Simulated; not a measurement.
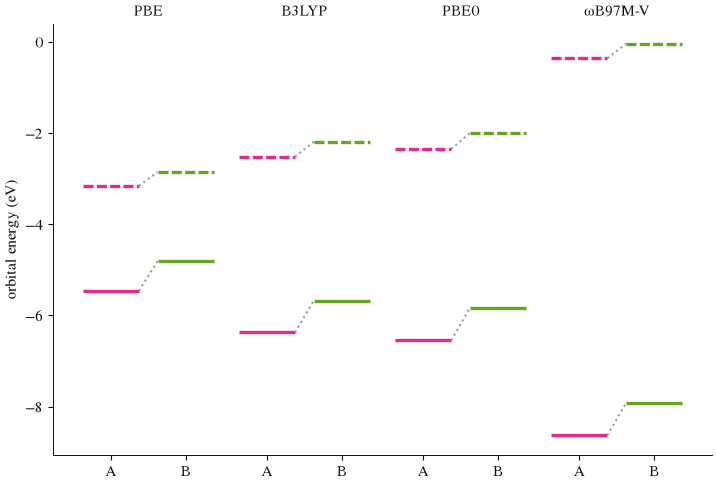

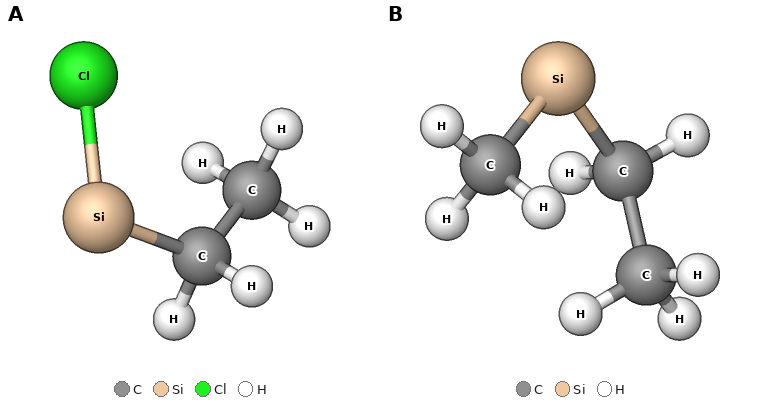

One change: A, C₂H₅ClSi (SMILES CC[Si]Cl), becomes B, C₃H₈Si (SMILES CC[Si]C). Cl on Si is replaced by CH₃. HOMO (solid) and LUMO (dashed) computed in def2-TZVPP at PBE0-D4/def2-TZVP geometries, both minima by their frequencies, gas phase.

What does the change do to HOMO and LUMO?

PBE: the HOMO rises by 0.66 eV, the LUMO rises by 0.31 eV, and the separation goes from 2.30 to 1.95 eV. B3LYP: the HOMO rises by 0.70 eV, the LUMO rises by 0.33 eV, and the separation goes from 3.85 to 3.48 eV. PBE0: the HOMO rises by 0.72 eV, the LUMO rises by 0.36 eV, and the separation goes from 4.20 to 3.84 eV. ωB97M-V: the HOMO rises by 0.71 eV, the LUMO rises by 0.32 eV, and the separation goes from 8.27 to 7.88 eV.

Do the functionals agree on the effect?

They agree on the direction for both levels; the HOMO shift lies between 0.66 and 0.72 eV and the LUMO shift between 0.31 and 0.36 eV, while the separations themselves differ by up to 6.0 eV between functionals.

Note: one conformer of each flexible molecule.
